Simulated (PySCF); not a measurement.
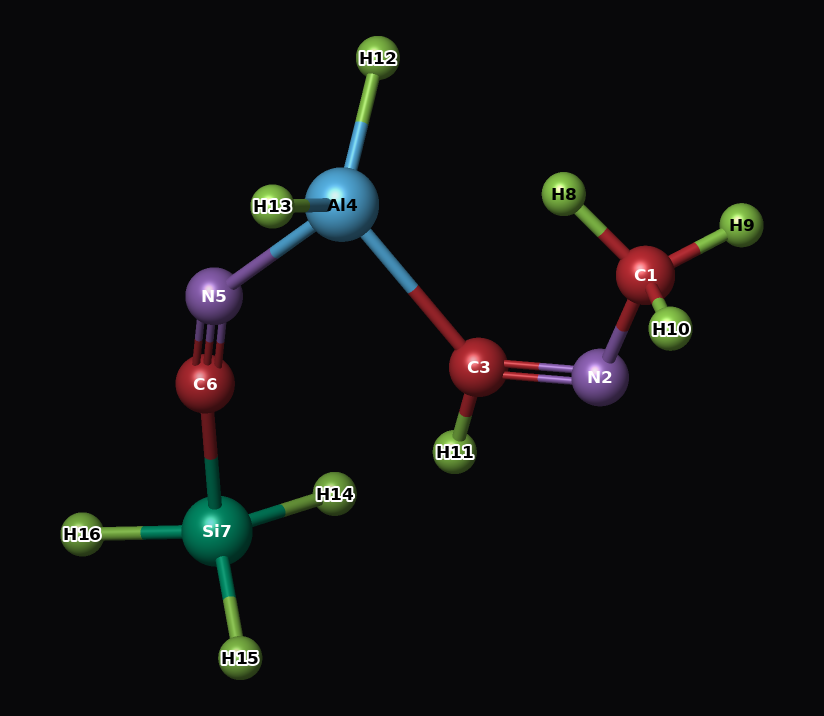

The computed structure is the end point of a GFN2-xTB optimisation. No frequency run is at hand to confirm it as a minimum. Properties computed with B3LYP/pcJ-1 indirect spin-spin coupling, non-relativistic, gas phase (PySCF 2.14.0). Isotopes: 27Al, 13C, 1H, 15N, 29Si.

Give the spin–spin coupling constants of these pairs, with the number of bonds between them: C1/N2, Al4/N5, N5/C6, Si7/H15, Si7/H16, Si7/H14, N2/H8, C3/N5, N5/H13, N5/Si7, N2/H13, N2/H12, N5/H16.

```json
{"pair": "C1, N2", "bonds apart": "1", "J (Hz)": "2.6"}
{"pair": "Al4, N5", "bonds apart": "1", "J (Hz)": "4.6"}
{"pair": "N5, C6", "bonds apart": "1", "J (Hz)": "−27.9"}
{"pair": "Si7, H15", "bonds apart": "1", "J (Hz)": "−261.3"}
{"pair": "Si7, H16", "bonds apart": "1", "J (Hz)": "−245.3"}
{"pair": "Si7, H14", "bonds apart": "1", "J (Hz)": "−261.5"}
{"pair": "N2, H8", "bonds apart": "2", "J (Hz)": "0.6"}
{"pair": "C3, N5", "bonds apart": "2", "J (Hz)": "−5.6"}
{"pair": "N5, H13", "bonds apart": "2", "J (Hz)": "−4.5"}
{"pair": "N5, Si7", "bonds apart": "2", "J (Hz)": "−1.2"}
{"pair": "N2, H13", "bonds apart": "3", "J (Hz)": "−0.7"}
{"pair": "N2, H12", "bonds apart": "3", "J (Hz)": "−0.8"}
{"pair": "N5, H16", "bonds apart": "3", "J (Hz)": "−1.2"}
```

The geometry is semi-empirical. Around Al, Si such bond lengths and angles can be off by a tenth of an ångström or more and by several degrees, and values that hang on the shape move with them.

The B3LYP/pcJ-1 indirect spin-spin coupling run behind this (16 atoms in its input) needed 3.4 min (wall time) on one thread of Arm Neoverse N1, with a peak memory of 1.3 GiB. The host was shared, so the time is rough.
